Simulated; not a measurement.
A series of calculations on SiNH7S

### Relaxation

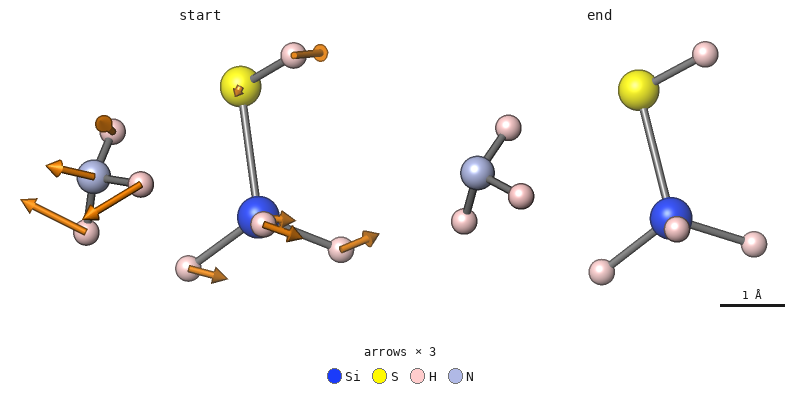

The structure of SiNH7S before (left) and after (right) a relaxation, at one scale. The orange arrows give the displacements, magnified 3 times.

Style: ball-and-stick. Shown at a tilt.

The run was meant to prepare an end point of a later path (reaction) calculation, from a guessed geometry; whether the relaxed structure still is that end point isn't judged here.

Level of theory: UKS PBE0/def2-SVP. (collinear spin; force threshold 0.03 eV/Å; at most 50 steps)

What changed between the two?

The largest move after the best rigid fit is that of an H atom, 0.39 Å. Largest moves by element: H 0.39 Å, N 0.30 Å, Si 0.21 Å, S 0.07 Å. Near-neighbour distances that change, for instance: S–Si 2.161 → 2.153 Å. Bond angles that change, for instance: S–Si–H 108.0° → 105.2°, H–Si–H 113.1° → 110.7°, H–N–H 108.3° → 106.2°. Over 7 accepted moves (8 points after the start) the energy falls by 9.97 kJ/mol. The largest force component goes from 0.37 to 0.022 eV/Å. The line search rejected the trial step at point 2 of the run, counted from 0. The run took 20 s on 2 threads of Intel(R) Xeon(R) Platinum 8488C (Sapphire Rapids), with other jobs on the host, peak memory 0.23 GiB.

Limits of the set-up: the start holds two separate molecules, 2.2 Å apart at their closest, whose relative position is a soft coordinate and is computed without a dispersion correction.

### Relaxation

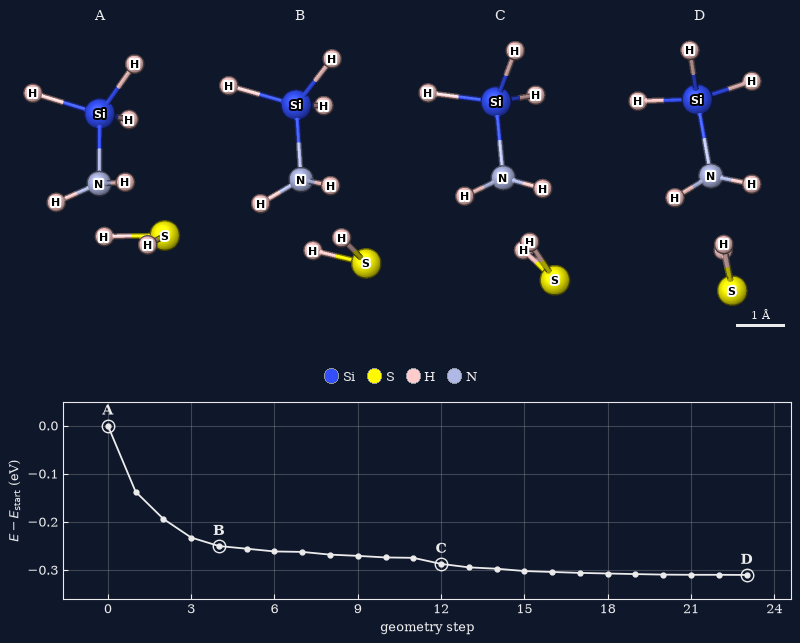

Frames of a relaxation of SiNH7S, marked on the history of the run. A ball-and-stick model, seen from a free direction.

The run was meant to prepare an end point of a later path (reaction) calculation, from a guessed geometry; whether the relaxed structure still is that end point isn't judged here.

The calculation used UKS PBE0/def2-SVP. (collinear spin; force threshold 0.03 eV/Å; at most 50 steps)

> What happens along the run?

After 23 geometry steps the energy has fallen by 0.310 eV. The largest force component goes from 0.82 to 0.029 eV/Å. The largest move after the best rigid fit is that of the S atom, 1.37 Å. Largest moves by element: S 1.37 Å, H 1.18 Å, Si 0.38 Å, N 0.36 Å. Some distances before and after: N–Si 1.793 → 1.748 Å, H–Si 1.475 → 1.492 Å, H–S 1.355 → 1.365 Å, H–Si 1.497 → 1.492 Å. Bond angles that change, for instance: H–Si–N 116.3° → 107.6°, H–Si–N 107.5° → 115.4°, H–Si–H 108.3° → 110.7°. Among other motions, groups turn about N–Si by about 60°. The run took 46 s on 2 threads of Intel(R) Xeon(R) Platinum 8488C (Sapphire Rapids), with other jobs on the host, peak memory 0.24 GiB. From step 0 to 4: the S atom moves most (0.61 Å), energy −0.250 eV. From step 4 to 12: S and H atoms move most (0.44 Å), energy −0.037 eV. From step 12 to 23: H atoms move most (0.57 Å), energy −0.023 eV.

| step | E − E(0), eV | largest force component, eV/Å |
| --- | --- | --- |
| 0 | 0.0000 | 0.8165 |
| 1 | -0.1374 | 0.5544 |
| 2 | -0.1939 | 0.3500 |
| 3 | -0.2326 | 0.2237 |
| 4 | -0.2503 | 0.2186 |
| 5 | -0.2558 | 0.3735 |
| 6 | -0.2615 | 0.0345 |
| 7 | -0.2624 | 0.0419 |
| 8 | -0.2681 | 0.0640 |
| 9 | -0.2707 | 0.0859 |
| 10 | -0.2740 | 0.1165 |
| 11 | -0.2747 | 0.4223 |
| 12 | -0.2874 | 0.1778 |
| 13 | -0.2945 | 0.0819 |
| 14 | -0.2974 | 0.1851 |
| 15 | -0.3022 | 0.0698 |
| 16 | -0.3041 | 0.1284 |
| 17 | -0.3060 | 0.0845 |
| 18 | -0.3073 | 0.1180 |
| 19 | -0.3085 | 0.0421 |
| 20 | -0.3096 | 0.0445 |
| 21 | -0.3100 | 0.0670 |
| 22 | -0.3100 | 0.0614 |
| 23 | -0.3103 | 0.0294 |

Limits of the set-up: the start holds two separate molecules, 2.3 Å apart at their closest, whose relative position is a soft coordinate and is computed without a dispersion correction.

### Path

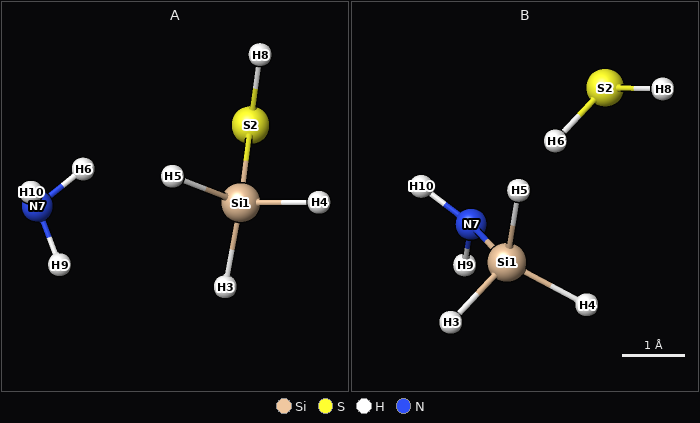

The two relaxed end points of a path for SiNH7S, made up at the start of SiH4S and NH3. Style: ball-and-stick. Shown at a tilt.

These are results of UKS PBE0/def2-SVP, not measurements.

Settings: 7 movable images; climbing image; force threshold 0.03 eV/Å; iteration limit 60.

Start:
```xyz
10

Si   -0.5071   -1.0694    0.7367
S     1.5720   -0.6047    1.0451
H    -0.5772   -1.6565   -0.6292
H    -0.9882   -2.0693    1.7352
H    -1.3710    0.1433    0.8331
H     0.9023    1.2399   -0.9690
N     0.2234    1.5433   -1.6672
H     1.3879   -0.0509    2.2633
H    -0.0298    0.7108   -2.1976
H    -0.6122    1.8135   -1.1505
```

End:
```xyz
10

Si   -1.2965   -0.7684   -0.1373
S     2.6334    1.1932    1.0527
H    -2.4649   -1.1775   -0.9843
H    -0.5619   -2.0057    0.2587
H    -1.8262   -0.0609    1.0649
H     1.5368    0.8182    0.3318
N    -0.1511    0.3039   -0.9082
H     2.2264    0.5060    2.1399
H     0.3694   -0.0576   -1.7033
H    -0.4653    1.2487   -1.1149
```

What barrier does the band find between them, and by what path?

Forward barrier 19.1 kcal/mol, backward barrier 17.3 kcal/mol, with image 4 at the top; the reaction energy is +1.8 kcal/mol. Breaking: H6–N7 (1.02 → 1.13 at the top → 2.16 Å), Si1–S2 (2.15 → 2.84 at the top → 4.55 Å). Forming: S2–H6 (2.81 → 1.88 at the top → 1.36 Å), Si1–N7 (3.62 → 1.88 at the top → 1.75 Å). The band converged in 21 iterations. The largest component of the band force went from 14 to 0.014 eV/Å. The climbing image converged on the top of the path. Its vibrational analysis gives one imaginary mode (224i cm⁻¹), as a transition state must have.

Energies of the converged images:

```tsv
image	path (Å)	E (kcal/mol)
0	0.00	0.0
1	1.11	1.3
2	2.22	4.1
3	3.33	15.3
4	4.44	19.1
5	5.24	4.8
6	6.04	1.7
7	6.84	1.7
8	7.64	1.8
```

The geometry at the top of the path:

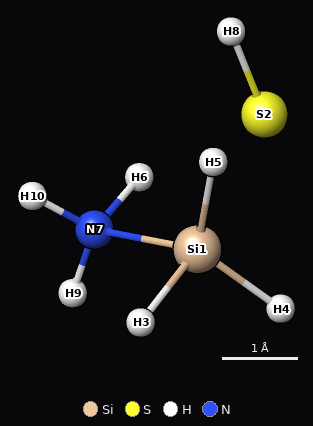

Limits of the set-up: the start holds two separate molecules, 2.7 Å apart at their closest, whose relative position is a soft coordinate and is computed without a dispersion correction.

The run took 4.9 min on 2 threads of Intel(R) Xeon(R) Platinum 8488C (Sapphire Rapids), on a shared host, peak memory 0.24 GiB.
